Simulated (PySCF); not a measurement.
**C4H12F2OSi2 (SMILES COC(F)(F)[SiH2]C[SiH2]C): density, localisation and related maps**

The calculation's input:

```
{"job": {"kind": "nmr", "xc": "PBE0", "basis": "pcSseg-1"}, "charge": 0, "multiplicity": 1}
C     -2.693415     1.722785    -0.544208
O     -1.974169     0.496359    -0.399219
C     -1.345425     0.035373    -1.493882
F     -0.460579     0.975149    -1.988592
F     -2.227035    -0.120066    -2.543512
Si    -0.449775    -1.621807    -1.057685
C      0.517713    -1.300361     0.529453
Si     1.792076     0.130898     0.466551
C      2.831717     0.034371     2.055184
H     -3.492053     1.612997    -1.280883
H     -3.113615     1.937290     0.434649
H     -2.019234     2.526028    -0.848706
H     -1.526465    -2.605879    -0.915946
H      0.386216    -1.922857    -2.220720
H     -0.191375    -1.089299     1.331135
H      1.029740    -2.220195     0.811095
H      2.666430    -0.046408    -0.699567
H      1.109859     1.425832     0.415137
H      3.350504    -0.916770     2.134369
H      2.216749     0.146307     2.943797
H      3.583216     0.817195     2.078373
```

Launched as:

```sh
OMP_NUM_THREADS=1 python probes_run.py task.json out
```

Geometry: GFN2-xTB.

The calculation used PySCF 2.14.0, PBE0/pcSseg-1, SCF density, gas phase, non-relativistic.

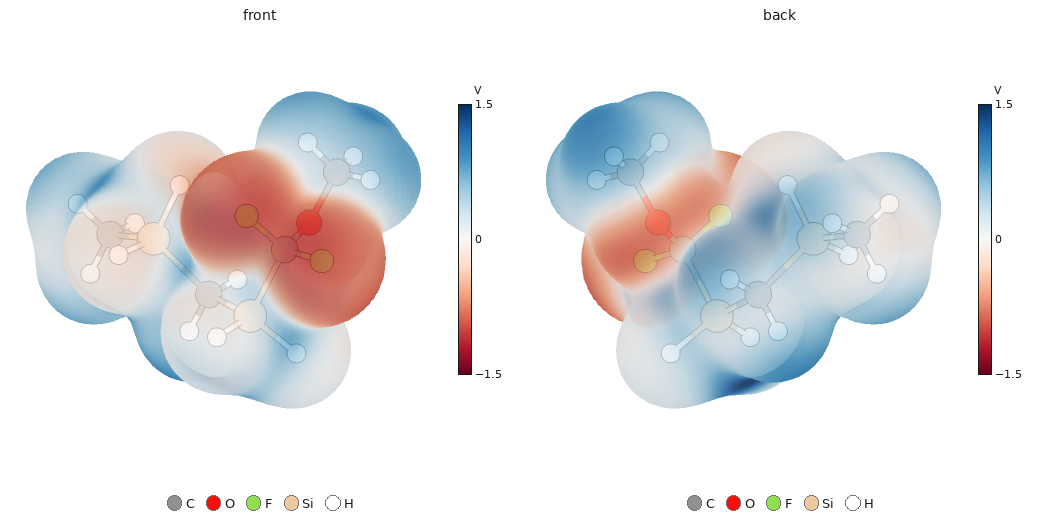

Figure 1. The electrostatic potential painted on the density surface at 0.002 e/bohr³, seen from the front and from behind; the colour scale runs from red (negative) to blue (positive).

Where is the surface potential most negative and most positive?

The most negative region (about −1.0 V) lies over F4 and F5, the most positive (about +1.3 V) over Si6.

How polar is the molecule by this calculation?

Its dipole moment is 2.15 D.

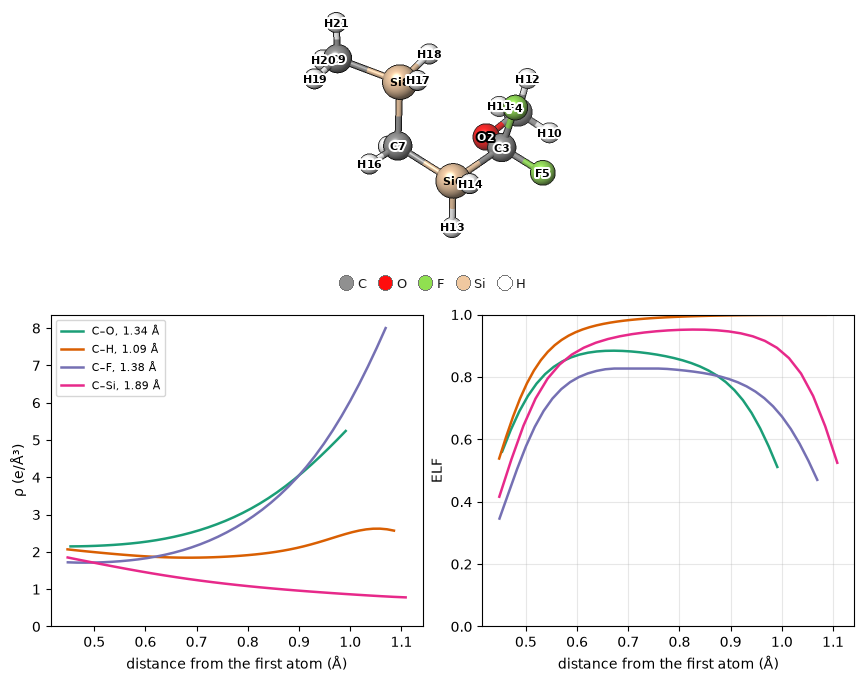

Figure 2. Total electron density and electron localisation function along straight lines between neighbouring atoms. The curves leave out the atomic cores. The structure is drawn too.

Compare the contacts.

C–O (1.34 Å): the density is about 2.5 e/Å³ at the midpoint; the ELF peaks at about 0.90 between the atoms, as expected for a shared but strongly polarised pair.
C–H (1.09 Å): ρ is about 1.9 e/Å³ halfway; the ELF climbs to about 1 towards the hydrogen, as it does in any bond to H: an ordinary covalent bond to hydrogen.
C–F (1.38 Å): the density is about 2.1 e/Å³ at the midpoint, with its minimum of 1.7 e/Å³ about 0.5 Å from C; the ELF peaks at about 0.85 between the atoms (a polar covalent bond).
C–Si (1.89 Å): the density is about 0.92 e/Å³ at the midpoint; the ELF peaks at about 0.95 between the atoms (localised, covalent bonding).

The PBE0/pcSseg-1 NMR shielding run behind this (21 atoms in its input) took 65 s of wall time on one thread of Arm Neoverse V2, with a peak memory of 1 GiB. The host was shared with other jobs, which can slow a run.
